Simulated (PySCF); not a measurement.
## AuH$_{4}$O$_{4}$ (charge −1): energy and gradient calculation

- system: AuH$_{4}$O$_{4}$, charge −1, SMILES [OH][Au-]([OH])([OH])[OH]
- method: PBE0/def2-SVP, RKS, core potentials def2-svp (PySCF 2.14.0)

The geometry comes from this level: GFN2-xTB. Figures and captions count atoms from 1; the log counts them from 0 in places.

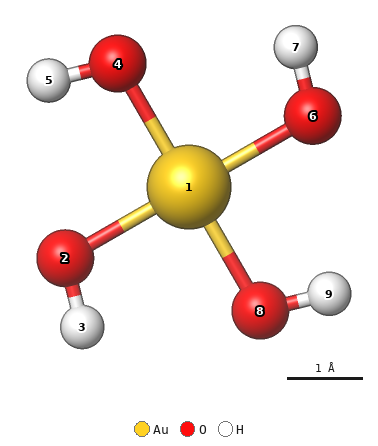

The input geometry (ball-and-stick view, seen on its broad side; atoms are numbered from 1 in the order of the input). Sticks mark near contacts. Bond lengths as drawn: Au–O 1.93 Å and H–O 0.96 Å.

The input (input.py):
```python
import pyscf.grad
from pyscf import gto, dft

system = gto.M(
    atom='''
Au    -0.000050     0.000110     0.003540
O      1.880670     0.415960    -0.043890
H      2.339130    -0.424510    -0.051740
O     -0.414710     1.881550     0.022920
H      0.425610     2.339560     0.001420
O     -1.880880    -0.415870     0.047630
H     -2.339890     0.424530     0.048240
O      0.415100    -1.881350    -0.015710
H     -0.424990    -2.339960    -0.012400
''',
    spin=0,
    max_memory=1860,
    verbose=3,
    ecp={'Au': 'def2-svp'},
    basis='def2-svp',
    charge=-1,
)

mf = dft.RKS(system, xc='pbe0')
mf.conv_tol = 1e-10
mf.grids.level = 5
mf.kernel()
if not mf.converged:
    mf = mf.newton().run(mf.mo_coeff, mf.mo_occ)

energy = mf.e_tot
print('E = %.10f Eh' % energy)
grad = mf.Gradients().kernel()
mf.analyze()
```

Command:
```bash
OMP_NUM_THREADS=1 python input.py
```

What the program printed:
```
converged SCF energy = -438.466926297094
E = -438.4669262971 Eh
--------------- RKS gradients ---------------
         x                y                z
0 Au     0.0000278631     0.0000681230     0.0001395663
1 O    -0.0236106382    -0.0140931638     0.0004710887
2 H    -0.0011599719     0.0073577875     0.0000696164
3 O     0.0142562865    -0.0235581411    -0.0004953997
4 H    -0.0074909404    -0.0012200631     0.0002185938
5 O     0.0236804491     0.0139328860    -0.0006014491
6 H     0.0010605123    -0.0072012464    -0.0000249142
7 O    -0.0143997077     0.0234451203     0.0003519780
8 H     0.0076363329     0.0012686743    -0.0001290707
----------------------------------------------
**** MO energy ****
MO #1   energy= -18.9879096587458  occ= 2
MO #2   energy= -18.9878507623805  occ= 2
MO #3   energy= -18.987794973729   occ= 2
MO #4   energy= -18.9877360094999  occ= 2
MO #5   energy= -4.07058527344448  occ= 2
MO #6   energy= -2.2454691816734   occ= 2
MO #7   energy= -2.24546028019093  occ= 2
MO #8   energy= -2.21176561468999  occ= 2
MO #9   energy= -0.786114368498315 occ= 2
MO #10  energy= -0.768195223319951 occ= 2
MO #11  energy= -0.759440093193013 occ= 2
MO #12  energy= -0.75938619575636  occ= 2
MO #13  energy= -0.355809571187034 occ= 2
MO #14  energy= -0.304634281870733 occ= 2
MO #15  energy= -0.266447723814259 occ= 2
MO #16  energy= -0.260095939925673 occ= 2
MO #17  energy= -0.260066568604917 occ= 2
MO #18  energy= -0.22071652657923  occ= 2
MO #19  energy= -0.220685743457418 occ= 2
MO #20  energy= -0.173894739586991 occ= 2
MO #21  energy= -0.130914093452652 occ= 2
MO #22  energy= -0.123588955351714 occ= 2
MO #23  energy= -0.122877795637759 occ= 2
MO #24  energy= -0.120227210136135 occ= 2
MO #25  energy= -0.120188857089402 occ= 2
MO #26  energy= -0.0975825469438334 occ= 2
MO #27  energy= -0.0501770557918505 occ= 2
MO #28  energy= -0.0501636776939294 occ= 2
MO #29  energy= 0.175803141171798  occ= 0
MO #30  energy= 0.213290887392202  occ= 0
MO #31  energy= 0.231621189207356  occ= 0
MO #32  energy= 0.263523881224475  occ= 0
MO #33  energy= 0.263600969106862  occ= 0
MO #34  energy= 0.321091635978047  occ= 0
MO #35  energy= 0.322249227225714  occ= 0
MO #36  energy= 0.374879831497404  occ= 0
MO #37  energy= 0.3749422707477    occ= 0
MO #38  energy= 0.43304745047093   occ= 0
MO #39  energy= 0.71737763875194   occ= 0
MO #40  energy= 0.717449241101377  occ= 0
MO #41  energy= 0.770002520265678  occ= 0
MO #42  energy= 0.835776011138006  occ= 0
MO #43  energy= 0.836586948573089  occ= 0
MO #44  energy= 0.845188466889853  occ= 0
MO #45  energy= 0.845383878942384  occ= 0
MO #46  energy= 0.883731715576193  occ= 0
MO #47  energy= 0.922756486138727  occ= 0
MO #48  energy= 0.974278278039748  occ= 0
MO #49  energy= 0.974324320973141  occ= 0
MO #50  energy= 0.992931043915486  occ= 0
MO #51  energy= 1.17893206078662   occ= 0
MO #52  energy= 1.22385529417117   occ= 0
MO #53  energy= 1.22395379056107   occ= 0
MO #54  energy= 1.24041248267728   occ= 0
MO #55  energy= 1.2436151150022    occ= 0
MO #56  energy= 1.28810761147476   occ= 0
MO #57  energy= 1.28817109518121   occ= 0
MO #58  energy= 1.32492817190848   occ= 0
MO #59  energy= 1.34306487388961   occ= 0
MO #60  energy= 1.34317658621138   occ= 0
MO #61  energy= 1.36640600569199   occ= 0
MO #62  energy= 1.48140392572844   occ= 0
MO #63  energy= 1.56572384885527   occ= 0
MO #64  energy= 1.56608395122758   occ= 0
MO #65  energy= 1.57647288552313   occ= 0
MO #66  energy= 1.59522909979064   occ= 0
MO #67  energy= 1.62772540631172   occ= 0
MO #68  energy= 1.69048519830694   occ= 0
MO #69  energy= 1.69058308331018   occ= 0
MO #70  energy= 1.70541555817021   occ= 0
MO #71  energy= 1.74090940012799   occ= 0
MO #72  energy= 1.74091991136566   occ= 0
MO #73  energy= 1.79452014294504   occ= 0
MO #74  energy= 1.79986810743684   occ= 0
MO #75  energy= 1.83400192604005   occ= 0
MO #76  energy= 1.83404107892797   occ= 0
MO #77  energy= 1.89278952436234   occ= 0
MO #78  energy= 1.93125083487749   occ= 0
MO #79  energy= 1.99201224235693   occ= 0
MO #80  energy= 1.99222758680176   occ= 0
MO #81  energy= 2.08648031398877   occ= 0
MO #82  energy= 2.40110564867479   occ= 0
MO #83  energy= 2.47743076818437   occ= 0
MO #84  energy= 2.47966822997651   occ= 0
MO #85  energy= 2.48035882062265   occ= 0
MO #86  energy= 2.55740471614047   occ= 0
MO #87  energy= 2.93557581943238   occ= 0
MO #88  energy= 2.93564843688585   occ= 0
MO #89  energy= 2.93776076338724   occ= 0
MO #90  energy= 2.94840848683647   occ= 0
MO #91  energy= 3.01025523946702   occ= 0
MO #92  energy= 3.14904873764203   occ= 0
MO #93  energy= 3.20436607144122   occ= 0
MO #94  energy= 3.20844363437755   occ= 0
MO #95  energy= 3.20863335750509   occ= 0
MO #96  energy= 3.20895041433711   occ= 0
MO #97  energy= 3.23106712082895   occ= 0
MO #98  energy= 3.23137011651815   occ= 0
MO #99  energy= 3.27854618895401   occ= 0
MO #100 energy= 3.32282605968092   occ= 0
MO #101 energy= 3.46258675801446   occ= 0
MO #102 energy= 3.46269982953665   occ= 0
MO #103 energy= 3.96979056169665   occ= 0
MO #104 energy= 3.98186988122393   occ= 0
MO #105 energy= 3.98221134422126   occ= 0
MO #106 energy= 4.01379236562314   occ= 0
MO #107 energy= 43.1197120243694   occ= 0
MO #108 energy= 202.808614779244   occ= 0
 ** Mulliken atomic charges  **
charge of    0Au =      1.90587
charge of    1O =     -1.00900
charge of    2H =      0.26695
charge of    3O =     -0.97770
charge of    4H =      0.26692
charge of    5O =     -1.00903
charge of    6H =      0.26688
charge of    7O =     -0.97782
charge of    8H =      0.26693

WARN: System has nonzero charge -1; the dipole moment is origin-dependent.
Location of origin: [0. 0. 0.]

Dipole moment(X, Y, Z, Debye): -0.00077, -0.00087, -0.04822
```

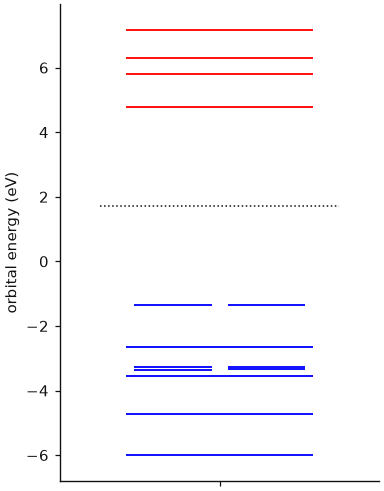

Orbital energies near the frontier; the dotted line parts filled from empty levels, and levels within 0.02 eV of each other stand side by side. Highest filled −1.36 eV, lowest empty 4.78 eV, 6.14 eV apart.

Summary:

- outcome: converged
- total energy: −438.466926 hartree
- basis functions: 108
- largest force: 1.416 eV/Å
- HOMO: −1.37 eV
- LUMO: 4.78 eV
- hardware: 1 thread of Intel Xeon @ 2.70GHz, 189 GiB of memory available, shared host
- wall time: 86 s
- peak memory: 1.1 GiB

The record of the run, not the program, notes: dipole of an ion depends on the origin.
